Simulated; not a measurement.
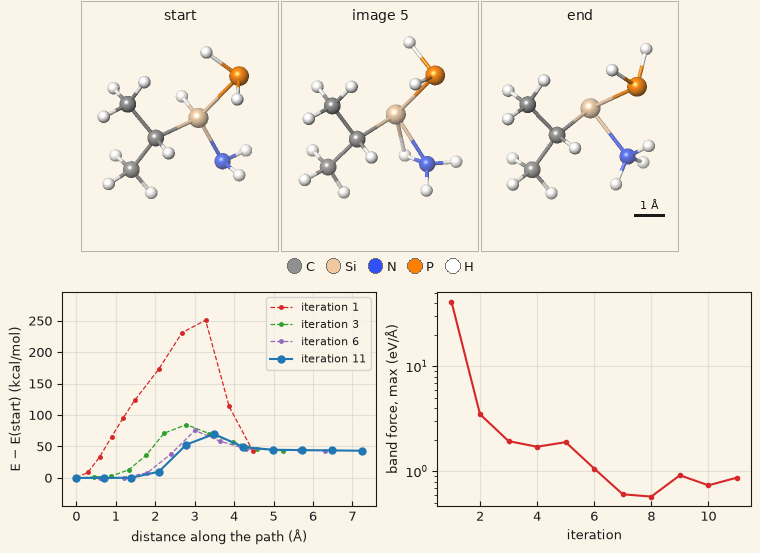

A search for the minimum-energy path of C3H12NPSi by the nudged elastic band. Images are numbered from 0 (start) to 10 (end). The plot follows the band through its iterations. A ball-and-stick model, seen at a tilt.

All numbers below come from an electronic-structure code, UKS PBE/STO-3G. Run with 9 movable images; climbing image; force threshold 0.2 eV/Å; iteration limit 11; starting path through a guess of the saddle point.

**Did the band converge, and can the barrier be trusted?**

The result isn't final. The band hadn't converged when the run stopped after 11 iterations. The largest component of the band force went from 42 to 0.87 eV/Å. The barrier read from it is provisional: over the last two iterations the highest image moved from 73.5 kcal/mol to 69.8 kcal/mol. The force threshold is loose. The first iteration put the highest image at 251.0 kcal/mol. Forward barrier 69.8 kcal/mol, backward barrier 26.6 kcal/mol, with image 5 at the top; the reaction energy is +43.3 kcal/mol.

Limits of the set-up: STO-3G is a minimal basis, so the numbers are rough.

Cost: the PBE/STO-3G path search behind this (18 atoms in its input) lasted 10 min of wall time on one thread of Arm Neoverse V2, with a peak memory of 0.14 GiB. Command: `dft run input.yaml --threads 1 --pin off --max-ram 2048MiB --backend cpu --events-out ev --progress --plain --runs-dir out`. The host was shared with other jobs. The program was a development build.
